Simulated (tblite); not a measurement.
**Run report: C$_{6}$H$_{5}$F$_{3}$N, geometry relaxation**

C$_{6}$H$_{5}$F$_{3}$N, multiplicity 2, SMILES FC(F)=C(F)[C]1C=NCC1, computed with GFN2-xTB geometry optimisation, gas phase (tblite 0.8.0).

It belongs to a series of runs on one base structure; here: H removed from sp3 C.

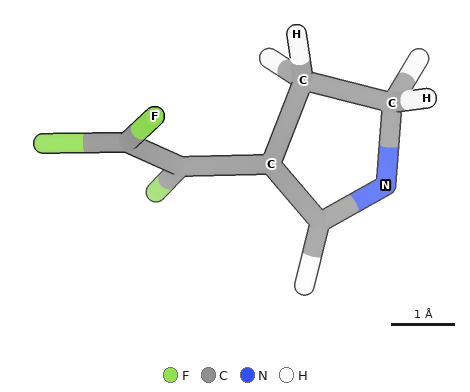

Figure 1. The input geometry (stick view, seen at a tilt).

**The input**
```
{"job": {"kind": "relax", "xc": "GFN2-xTB", "basis": "xTB"}, "charge": 0, "multiplicity": 2}
F      1.958900     2.120600    -0.283800
C      2.367700     0.830400    -0.110600
F      3.674300     0.526700     0.205500
C      1.494400    -0.160900    -0.232600
F      1.846900    -1.475200    -0.049400
C      0.079800     0.170700    -0.558600
C     -0.640900    -0.956700    -1.198000
N     -1.801400    -1.037500    -0.679700
C     -2.048200    -0.056700     0.314600
C     -0.666300     0.288900     0.773500
H     -0.273700    -1.624600    -1.968400
H     -2.531300     0.860900    -0.086900
H     -2.628300    -0.446000     1.189600
H     -0.598100     1.330500     1.139500
H     -0.238300    -0.363000     1.523200
```

The first line tells a small driver script what to run in tblite; the rest is the geometry in Å.

Run on 1 CPU thread, shared host.

Command:
```bash
OMP_NUM_THREADS=1 python <driver script> task.json out
```

**What the program printed**
```
step      E/eV     max force
  0    -880.82774    4.070
  1    -881.31236    2.503
  2    -881.59267    1.011
  3    -881.70903    1.051
  4    -881.81375    1.075
  5    -881.88662    0.839
  6    -881.95951    0.696
  7    -882.01351    0.661
  8    -882.06781    0.709
  9    -882.12529    0.670
 10    -882.17789    0.561
 11    -882.21719    0.500
 12    -882.24408    0.437
 13    -882.26381    0.300
 14    -882.28235    0.338
 15    -882.30342    0.391
 16    -882.32690    0.473
 17    -882.34807    0.381
 18    -882.36615    0.340
 19    -882.38257    0.351
 20    -882.40013    0.354
 21    -882.41684    0.403
 22    -882.43333    0.334
 23    -882.44899    0.306
 24    -882.46539    0.380
 25    -882.47732    0.281
 26    -882.48675    0.245
 27    -882.49285    0.249
 28    -882.49973    0.212
 29    -882.50826    0.257
 30    -882.51829    0.278
 31    -882.52788    0.266
 32    -882.54131    0.297
 33    -882.55632    0.355
 34    -882.57088    0.282
 35    -882.57872    0.492
 36    -882.59170    0.309
 37    -882.60473    0.286
 38    -882.64533    0.466
 39    -882.66195    0.374
 40    -882.67714    0.273
 41    -882.68281    0.340
 42    -882.69047    0.251
 43    -882.69675    0.252
 44    -882.70311    0.208
 45    -882.70585    0.157
 46    -882.70954    0.107
 47    -882.71134    0.100
 48    -882.71259    0.072
 49    -882.71334    0.075
 50    -882.71410    0.056
 51    -882.71490    0.058
 52    -882.71569    0.065
 53    -882.71626    0.058
 54    -882.71662    0.040
 55    -882.71682    0.030
 56    -882.71695    0.028
 57    -882.71709    0.030
 58    -882.71727    0.033
 59    -882.71745    0.030
 60    -882.71758    0.028
 61    -882.71768    0.030
 62    -882.71783    0.032
 63    -882.71806    0.033
 64    -882.71837    0.047
 65    -882.71869    0.050
 66    -882.71895    0.050
 67    -882.71920    0.051
 68    -882.71950    0.050
 69    -882.71989    0.047
 70    -882.72026    0.038
 71    -882.72050    0.030
 72    -882.72064    0.025
 73    -882.72073    0.025
 74    -882.72083    0.024
 75    -882.72092    0.020
 76    -882.72098    0.020
 77    -882.72104    0.023
 78    -882.72111    0.020
 79    -882.72118    0.017
 80    -882.72126    0.017
 81    -882.72132    0.020
 82    -882.72137    0.021
 83    -882.72143    0.018
 84    -882.72149    0.012
 85    -882.72153    0.011
 86    -882.72155    0.014
 87    -882.72157    0.015
 88    -882.72158    0.015
 89    -882.72160    0.016
 90    -882.72162    0.015
 91    -882.72165    0.013
 92    -882.72168    0.014
 93    -882.72170    0.013
 94    -882.72172    0.009
```

**Trajectory as extended XYZ (Å, eV, eV/Å), 14 of the 95 frames kept, from step=0 to step=94**
```
15
Properties=species:S:1:pos:R:3:forces:R:3 step=0 energy=-880.82774
F     1.9589    2.1206   -0.2838    1.2020  -1.2980   0.3200
C     2.3677    0.8304   -0.1106    1.0690  -0.3150   0.2830
F     3.6743    0.5267    0.2055   -1.2750   1.3860  -0.3320
C     1.4944   -0.1609   -0.2326   -0.4550   0.3990  -0.8530
F     1.8469   -1.4752   -0.0494   -0.1870   1.0590  -0.2810
C     0.0798    0.1707   -0.5586    1.4150  -3.5460   1.4110
C    -0.6409   -0.9567   -1.1980   -0.1170   1.7480   0.4200
N    -1.8014   -1.0375   -0.6797   -1.2200  -1.4060  -0.8840
C    -2.0482   -0.0567    0.3146   -0.6750  -0.0720   1.2490
C    -0.6663    0.2889    0.7735    0.5500   2.9650  -0.7260
H    -0.2737   -1.6246   -1.9684   -0.2010   0.3750   0.1790
H    -2.5313    0.8609   -0.0869   -0.0280  -0.6680   0.0500
H    -2.6283   -0.4460    1.1896   -0.0450   0.0560  -1.0180
H    -0.5981    1.3305    1.1395    0.0720  -0.3440   0.1340
H    -0.2383   -0.3630    1.5232   -0.1050  -0.3400   0.0480
15
Properties=species:S:1:pos:R:3:forces:R:3 step=7 energy=-882.01351
F     2.1178    2.0963   -0.2551   -0.1610  -0.3960   0.0120
C     2.4261    0.8051   -0.1019   -0.0600  -0.1230  -0.0860
F     3.7134    0.7005    0.2050   -0.1720  -0.1710  -0.1200
C     1.5580   -0.2014   -0.3155    0.2440   0.2410   0.5120
F     1.9785   -1.4923   -0.1227    0.2500   0.4660  -0.3970
C     0.1200   -0.0875   -0.4085    0.2490  -0.3050   0.1240
C    -0.7045   -0.9684   -1.1371    0.1090   0.2240  -0.0110
N    -1.9440   -1.0001   -0.7418    0.4500  -0.0370  -0.1030
C    -2.0829   -0.0659    0.3349   -0.0920   0.1390  -0.0610
C    -0.6813    0.3692    0.7739    0.2070  -0.1080  -0.1410
H    -0.3299   -1.5369   -1.9724   -0.2560  -0.0980  -0.0030
H    -2.6130    0.7786   -0.0986   -0.3380   0.3020   0.0880
H    -2.6868   -0.4855    1.1336   -0.1160  -0.0730   0.0770
H    -0.5611    1.3990    1.1271   -0.0960  -0.1930  -0.3190
H    -0.3147   -0.3029    1.5573   -0.2170   0.1340   0.4290
15
Properties=species:S:1:pos:R:3:forces:R:3 step=14 energy=-882.28235
F     2.0874    2.0699   -0.2220   -0.0110  -0.0600   0.2530
C     2.4591    0.7992   -0.0942   -0.2150  -0.0660   0.0800
F     3.7617    0.6963    0.1497   -0.2470   0.0510  -0.2250
C     1.6098   -0.2375   -0.2275    0.0920  -0.0070  -0.0700
F     2.2155   -1.4538   -0.3130   -0.0840  -0.0940  -0.0660
C     0.1723   -0.2447   -0.2655    0.1020   0.0680  -0.1810
C    -0.6825   -0.9683   -1.1219    0.0380  -0.2480   0.1480
N    -1.9379   -0.9167   -0.8010   -0.0960   0.1010  -0.1890
C    -2.1074   -0.0429    0.3110   -0.0840   0.0430   0.0630
C    -0.7024    0.3431    0.8001    0.1210   0.1190  -0.0800
H    -0.4168   -1.5451   -1.9904    0.2660  -0.0070   0.0530
H    -2.7181    0.7986   -0.0293    0.1310   0.2100  -0.0600
H    -2.7138   -0.5176    1.0803   -0.0010  -0.2380   0.1260
H    -0.5590    1.4083    0.9725    0.0010   0.0660  -0.0610
H    -0.4723   -0.1808    1.7293   -0.0130   0.0630   0.2090
15
Properties=species:S:1:pos:R:3:forces:R:3 step=22 energy=-882.43333
F     1.9589    2.0136    0.0491   -0.1120  -0.0960   0.1910
C     2.3914    0.7606   -0.0508    0.0410   0.0770   0.0380
F     3.7158    0.7254   -0.0534   -0.0170   0.0030  -0.0520
C     1.5972   -0.3147   -0.2244    0.1720   0.0950   0.1440
F     2.2604   -1.4602   -0.5155   -0.1120  -0.1350  -0.1300
C     0.1798   -0.3716   -0.1507    0.1230   0.2390  -0.1220
C    -0.6603   -1.0241   -1.0721    0.0140  -0.0790   0.1080
N    -1.9228   -0.8146   -0.8812   -0.0860  -0.0100  -0.2140
C    -2.1013   -0.0033    0.2853    0.0300  -0.0920  -0.0080
C    -0.6981    0.3570    0.8095    0.0080   0.1870  -0.0230
H    -0.2914   -1.5997   -1.9037   -0.1460  -0.0980   0.0090
H    -2.6893    0.8930    0.0370    0.0040  -0.3330   0.0180
H    -2.6613   -0.6137    1.0032   -0.1100   0.2080   0.0030
H    -0.5437    1.4338    0.8118    0.1110   0.1660  -0.0890
H    -0.5397    0.0264    1.8340    0.0810  -0.1320   0.1250
15
Properties=species:S:1:pos:R:3:forces:R:3 step=29 energy=-882.50826
F     1.8890    1.9288    0.2962    0.0290  -0.0070   0.0930
C     2.3892    0.7363   -0.0175    0.0670   0.0210   0.0690
F     3.7040    0.8001   -0.1541   -0.0190  -0.0740   0.0410
C     1.6070   -0.3448   -0.2181    0.0750   0.0670  -0.0400
F     2.1986   -1.4792   -0.6508    0.1280   0.0260  -0.1240
C     0.1966   -0.3688   -0.1340   -0.0090   0.1170  -0.0440
C    -0.6366   -1.0485   -1.0440   -0.0980  -0.0560   0.0770
N    -1.8961   -0.8057   -0.8913   -0.1490  -0.1430   0.0470
C    -2.0877    0.0044    0.2733   -0.0140   0.0650   0.0430
C    -0.6780    0.4055    0.7922   -0.2240   0.0600  -0.0220
H    -0.2829   -1.6749   -1.8429   -0.0190  -0.0400  -0.0440
H    -2.7188    0.8641    0.0192    0.1210  -0.0560  -0.0280
H    -2.6713   -0.5973    0.9885    0.2110   0.1450  -0.0200
H    -0.5120    1.4892    0.7323   -0.0650  -0.2010   0.0100
H    -0.5055    0.0989    1.8291   -0.0330   0.0750  -0.0580
15
Properties=species:S:1:pos:R:3:forces:R:3 step=36 energy=-882.59170
F     1.9144    1.8089    0.6385    0.1220   0.0440   0.0460
C     2.4125    0.7049    0.0853   -0.0050   0.1480  -0.0860
F     3.7060    0.8411   -0.1714   -0.1250  -0.1590   0.1910
C     1.6090   -0.3192   -0.2922   -0.1070   0.0040  -0.1310
F     2.2013   -1.3856   -0.8737   -0.0100   0.1180  -0.1270
C     0.2005   -0.3292   -0.2098   -0.0260  -0.0350   0.2140
C    -0.6638   -1.1190   -1.0060    0.0670  -0.0260  -0.0700
N    -1.9232   -0.9458   -0.7963    0.0430   0.1150   0.0310
C    -2.0834    0.0052    0.2556    0.0250   0.1100   0.2720
C    -0.6744    0.4556    0.7123   -0.0860   0.1120   0.0910
H    -0.3407   -1.7780   -1.7839    0.1460  -0.2390  -0.1310
H    -2.7088    0.8355   -0.0896    0.0230  -0.1020   0.0010
H    -2.6021   -0.4859    1.0812   -0.2360   0.0090  -0.0040
H    -0.5460    1.5397    0.6675    0.0540  -0.0670  -0.1800
H    -0.5059    0.1799    1.7604    0.1160  -0.0320  -0.1170
15
Properties=species:S:1:pos:R:3:forces:R:3 step=43 energy=-882.69675
F     2.0000    1.6692    0.9925   -0.0340  -0.1670  -0.1860
C     2.3896    0.7133    0.1488    0.0670  -0.0320   0.0930
F     3.6923    0.7816   -0.0761    0.0460   0.0200   0.0560
C     1.5773   -0.2346   -0.3938   -0.1260   0.0960   0.0270
F     2.1855   -1.1446   -1.1840    0.0290   0.0400  -0.0830
C     0.1862   -0.3293   -0.2593   -0.0290   0.0050   0.0680
C    -0.6805   -1.2083   -0.9595   -0.0660   0.0350  -0.0040
N    -1.9323   -1.0573   -0.6824    0.0570  -0.0230   0.0680
C    -2.0835   -0.0026    0.2782    0.0350   0.0170  -0.0130
C    -0.6717    0.4901    0.6501    0.0920  -0.0330  -0.0570
H    -0.3633   -1.9312   -1.6937   -0.0020   0.0060   0.0760
H    -2.6924    0.7798   -0.1853   -0.0080   0.0110   0.0190
H    -2.6313   -0.3538    1.1552   -0.0860  -0.1390  -0.0870
H    -0.5466    1.5587    0.4924    0.0220   0.1060   0.0060
H    -0.4336    0.2772    1.6949    0.0050   0.0570   0.0180
15
Properties=species:S:1:pos:R:3:forces:R:3 step=51 energy=-882.71490
F     1.9903    1.5956    1.0514    0.0240  -0.0430  -0.0250
C     2.4019    0.6792    0.1789   -0.0220   0.0440  -0.0120
F     3.7028    0.7794   -0.0444   -0.0260  -0.0200   0.0410
C     1.5722   -0.2132   -0.4265   -0.0020  -0.0240  -0.0230
F     2.1664   -1.0681   -1.2884   -0.0170  -0.0070  -0.0080
C     0.1856   -0.3229   -0.2615    0.0360   0.0200   0.0230
C    -0.6782   -1.2239   -0.9380   -0.0080   0.0160   0.0080
N    -1.9269   -1.0786   -0.6537   -0.0170   0.0050  -0.0090
C    -2.0830   -0.0031    0.2800    0.0400   0.0320   0.0110
C    -0.6705    0.5110    0.6363    0.0520   0.0070  -0.0180
H    -0.3633   -1.9752   -1.6426    0.0350   0.0250   0.0270
H    -2.6889    0.7746   -0.1959   -0.0400  -0.0360   0.0220
H    -2.6428   -0.3659    1.1459    0.0070   0.0090  -0.0150
H    -0.5452    1.5795    0.4490   -0.0440  -0.0290  -0.0070
H    -0.4246    0.3395    1.6877   -0.0190   0.0000  -0.0140
15
Properties=species:S:1:pos:R:3:forces:R:3 step=58 energy=-882.71727
F     1.9864    1.5729    1.0636    0.0140   0.0090   0.0030
C     2.4025    0.6769    0.1739   -0.0150  -0.0290  -0.0020
F     3.7070    0.7693   -0.0250    0.0070  -0.0080   0.0040
C     1.5736   -0.2117   -0.4376   -0.0240   0.0170   0.0030
F     2.1557   -1.0597   -1.3131    0.0130  -0.0060   0.0040
C     0.1878   -0.3158   -0.2640   -0.0110   0.0120   0.0110
C    -0.6750   -1.2231   -0.9324    0.0060   0.0070  -0.0010
N    -1.9244   -1.0807   -0.6498    0.0100   0.0060  -0.0070
C    -2.0811   -0.0014    0.2798    0.0020  -0.0090   0.0100
C    -0.6695    0.5190    0.6310   -0.0100   0.0050  -0.0240
H    -0.3487   -1.9787   -1.6268   -0.0040   0.0110  -0.0020
H    -2.7014    0.7678   -0.1924    0.0050  -0.0280   0.0170
H    -2.6331   -0.3658    1.1498   -0.0020  -0.0050   0.0020
H    -0.5583    1.5867    0.4377    0.0060   0.0040  -0.0050
H    -0.4259    0.3524    1.6834    0.0020   0.0130  -0.0140
15
Properties=species:S:1:pos:R:3:forces:R:3 step=65 energy=-882.71869
F     1.9975    1.5692    1.0677    0.0190   0.0080   0.0020
C     2.4069    0.6673    0.1811    0.0060   0.0180   0.0050
F     3.7147    0.7352   -0.0068    0.0040   0.0120   0.0120
C     1.5701   -0.2015   -0.4458    0.0170  -0.0440   0.0180
F     2.1562   -1.0562   -1.3139   -0.0350   0.0120   0.0050
C     0.1842   -0.2996   -0.2750    0.0000  -0.0090  -0.0020
C    -0.6735   -1.2156   -0.9360   -0.0030   0.0040  -0.0210
N    -1.9223   -1.0867   -0.6449    0.0090  -0.0130   0.0150
C    -2.0834   -0.0095    0.2869   -0.0090  -0.0090  -0.0210
C    -0.6752    0.5319    0.6196   -0.0020   0.0020   0.0190
H    -0.3398   -1.9668   -1.6310   -0.0210  -0.0070  -0.0150
H    -2.7240    0.7447   -0.1798    0.0020   0.0240   0.0070
H    -2.6215   -0.3795    1.1640    0.0260  -0.0130  -0.0060
H    -0.5712    1.5992    0.4209   -0.0260   0.0130  -0.0250
H    -0.4231    0.3759    1.6710    0.0150   0.0040   0.0080
15
Properties=species:S:1:pos:R:3:forces:R:3 step=72 energy=-882.72064
F     2.0189    1.5797    1.0619   -0.0190  -0.0120   0.0090
C     2.4154    0.6576    0.1905    0.0090   0.0130  -0.0010
F     3.7259    0.6996    0.0133    0.0070   0.0030   0.0000
C     1.5696   -0.2052   -0.4333    0.0170   0.0060  -0.0170
F     2.1470   -1.0682   -1.2991    0.0010  -0.0020   0.0170
C     0.1811   -0.2872   -0.2783    0.0100  -0.0040  -0.0060
C    -0.6718   -1.2010   -0.9498    0.0010   0.0000   0.0040
N    -1.9201   -1.0838   -0.6533   -0.0040   0.0040  -0.0040
C    -2.0850   -0.0212    0.2936   -0.0090  -0.0070   0.0010
C    -0.6828    0.5461    0.6103    0.0000  -0.0080  -0.0020
H    -0.3371   -1.9440   -1.6533   -0.0080   0.0000  -0.0030
H    -2.7526    0.7246   -0.1474   -0.0010   0.0160   0.0130
H    -2.5923   -0.4196    1.1758   -0.0060  -0.0020   0.0160
H    -0.6041    1.6114    0.3847    0.0070  -0.0120  -0.0130
H    -0.4166    0.4193    1.6625   -0.0070   0.0050  -0.0140
15
Properties=species:S:1:pos:R:3:forces:R:3 step=80 energy=-882.72126
F     2.0186    1.5682    1.0747   -0.0130  -0.0030  -0.0030
C     2.4172    0.6550    0.1947   -0.0010   0.0020   0.0050
F     3.7283    0.6990    0.0203   -0.0100  -0.0010   0.0000
C     1.5716   -0.2049   -0.4339    0.0000  -0.0090   0.0100
F     2.1493   -1.0703   -1.2962    0.0090   0.0020  -0.0060
C     0.1823   -0.2874   -0.2805    0.0000  -0.0030  -0.0030
C    -0.6726   -1.1984   -0.9539   -0.0030  -0.0060   0.0130
N    -1.9208   -1.0813   -0.6561   -0.0080   0.0100  -0.0080
C    -2.0848   -0.0244    0.2970   -0.0010   0.0040   0.0020
C    -0.6833    0.5502    0.6028    0.0020  -0.0010  -0.0030
H    -0.3413   -1.9417   -1.6588    0.0010   0.0060  -0.0030
H    -2.7616    0.7225   -0.1276   -0.0040  -0.0030  -0.0120
H    -2.5811   -0.4316    1.1821    0.0090  -0.0050   0.0120
H    -0.6094    1.6113    0.3573    0.0050   0.0030   0.0060
H    -0.4167    0.4419    1.6563    0.0130   0.0040  -0.0110
15
Properties=species:S:1:pos:R:3:forces:R:3 step=87 energy=-882.72157
F     2.0114    1.5566    1.0867   -0.0090   0.0110   0.0030
C     2.4136    0.6521    0.1999   -0.0010  -0.0060   0.0000
F     3.7240    0.7028    0.0243    0.0040   0.0000   0.0060
C     1.5718   -0.2082   -0.4330    0.0000   0.0060  -0.0020
F     2.1536   -1.0671   -1.2988    0.0010  -0.0090  -0.0070
C     0.1822   -0.2897   -0.2830    0.0000  -0.0020  -0.0050
C    -0.6747   -1.1995   -0.9547   -0.0020  -0.0040   0.0020
N    -1.9226   -1.0794   -0.6567   -0.0020   0.0020   0.0030
C    -2.0835   -0.0239    0.2987    0.0040   0.0030   0.0040
C    -0.6815    0.5537    0.5964    0.0030   0.0000  -0.0010
H    -0.3450   -1.9427   -1.6603    0.0000  -0.0010  -0.0050
H    -2.7668    0.7198   -0.1213    0.0010   0.0000   0.0020
H    -2.5695   -0.4344    1.1883    0.0000   0.0000  -0.0020
H    -0.6081    1.6131    0.3425   -0.0010   0.0000   0.0010
H    -0.4092    0.4548    1.6491    0.0010   0.0000   0.0020
15
Properties=species:S:1:pos:R:3:forces:R:3 step=94 energy=-882.72172
F     2.0009    1.5647    1.0762    0.0030   0.0010  -0.0010
C     2.4111    0.6524    0.2005   -0.0020  -0.0020  -0.0030
F     3.7230    0.7019    0.0361   -0.0040   0.0000   0.0030
C     1.5726   -0.2104   -0.4339    0.0010   0.0000  -0.0010
F     2.1567   -1.0746   -1.2928    0.0020   0.0000  -0.0010
C     0.1825   -0.2902   -0.2870    0.0000   0.0030   0.0030
C    -0.6766   -1.1984   -0.9582   -0.0010   0.0060  -0.0060
N    -1.9237   -1.0773   -0.6569   -0.0010  -0.0030  -0.0030
C    -2.0814   -0.0239    0.3013    0.0000  -0.0030   0.0010
C    -0.6787    0.5530    0.5953   -0.0010   0.0020   0.0000
H    -0.3497   -1.9387   -1.6683    0.0000  -0.0020   0.0060
H    -2.7669    0.7202   -0.1145    0.0030   0.0000   0.0010
H    -2.5642   -0.4369    1.1915   -0.0010  -0.0010   0.0010
H    -0.6069    1.6127    0.3419    0.0030  -0.0020   0.0000
H    -0.4032    0.4535    1.6471   -0.0010   0.0010  -0.0010
```

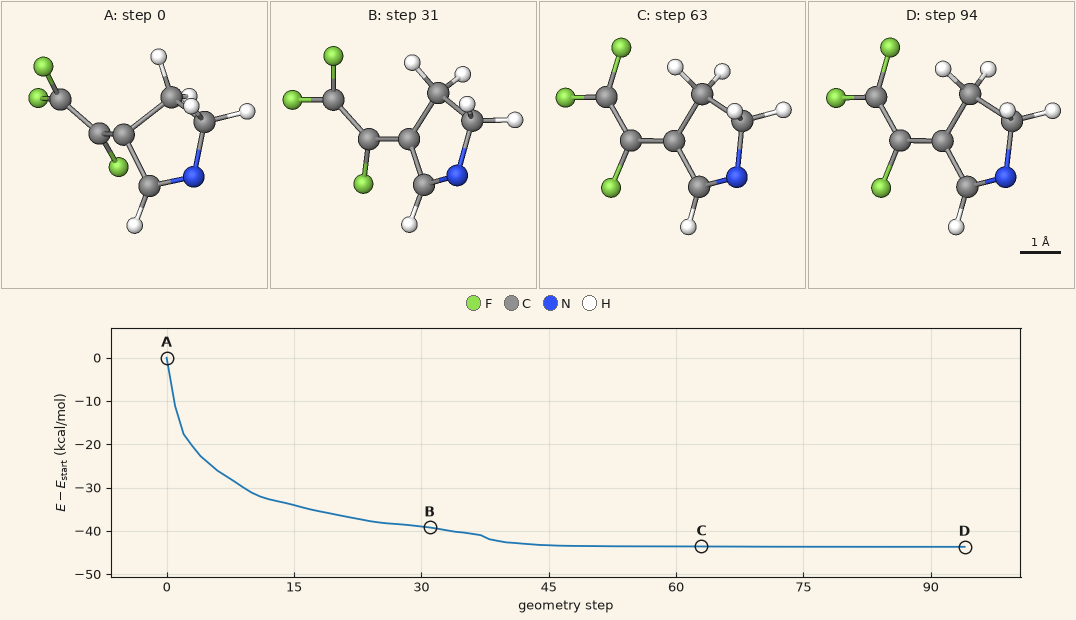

Figure 2. Frames of the relaxation (ball-and-stick view, seen at a tilt) above the curves, on which the letters mark them (steps are counted from 0).

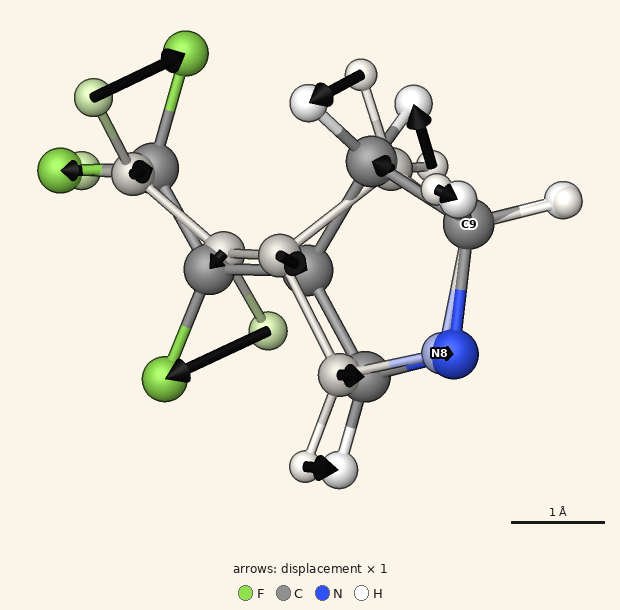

Figure 3. Start (faint) and end (solid) with the displacements as black arrows, at true length (ball-and-stick view, seen at a tilt). The two geometries are laid on each other by the best rigid fit. F1 moves most after the best rigid fit: 1.47 Å. Largest moves by element: F 1.47 Å, H 0.83 Å, C 0.54 Å, N 0.14 Å. Distances before and after: C4–C6 1.489 → 1.400 Å, C6–C7 1.483 → 1.419 Å, C2–F3 1.378 → 1.323 Å, C9–C10 1.497 → 1.545 Å. Among the angles that change: C4–C6–C10 106.8° → 127.0°, C4–C6–C7 112.8° → 126.0°, F1–C2–F3 121.4° → 111.2°. After 94 geometry steps the energy has fallen by 43.7 kcal/mol. Largest force component: 3.5 eV/Å at the start, 0.006 eV/Å at the end. (Atoms are counted from 1 in the order of the input.)

**Summary**

| quantity | value |
| --- | --- |
| outcome | converged |
| total energy | −882.7217 eV |
| wall time | 0.55 s |
| peak memory | 0.18 GiB |

Hardware: one thread of Arm Neoverse V2. The machine was shared with other jobs.
